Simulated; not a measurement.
This input was run:

```
crystal:
  lattice:
    - [3.694577, -0.071433, -0.051192]
    - [-0.071433, 3.587485, -0.06806]
    - [-0.051192, -0.06806, 3.759352]
  atoms:
    - { symbol: Fe, position: [0.995583, 0.455485, 0.506995], spin: 3.0 }
    - { symbol: Fe, position: [0.491444, 0.497519, 0.01516], spin: -3.0 }
    - { symbol: Ga, position: [0.009482, 0.024965, 0.979077] }
kpoints:
  mp_grid: { grid: [3, 3, 3], shift: [0, 0, 0] }
magnetization:
  spin_polarized: true
scf:
  occupations: { method: fermi_dirac }
hamiltonian:
  pseudopotentials: { kind: paw }
  xc: hse06
basis:
  ecutwfc: 420
  fft_grid_basis: typed
output:
  forces: true
  stress: true
  eigenvalues: true
  bader: true
  populations: true
  elf: true
  write_potential: true
  volumetric_format: npy
  dos:
    e_range: [-12, 8]
    de: 0.05
    projected: { site_lists: { Fe: [Fe], Ga: [Ga] } }
```

What will the density of states look like?

It is a metal. The density of states at the Fermi level isn't well fixed here: the k mesh is coarse, and within 0.3 eV it runs from 0.92 to 1.3 per eV and cell. By projected weight, the states within 0.3 eV of the Fermi level are Fe 3d (70 %) and Ga 4p (15 %). Over the range shown, the centre of the Fe 3d weight lies 2.0 eV below the Fermi level, and about 65 % of the shell is filled.

This magnetic state lies 85 meV an atom above the lowest one found. The atoms aren't at rest in this cell (largest force 1.9 eV/Å), so the relaxed material can differ.

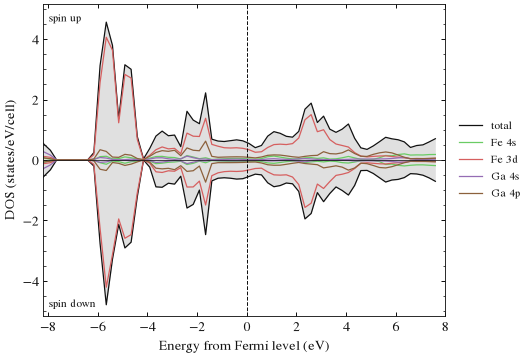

Density of states. Energies are counted from the Fermi level. The partial curves are projected on Löwdin-orthogonalised atomic shells. Spin-down states are drawn negative.

(Drawn from a calculation with the program.)

The run behind this (3 atoms in its input) took 2 min of wall time on 2 threads (processor not recorded). The program was a development build.
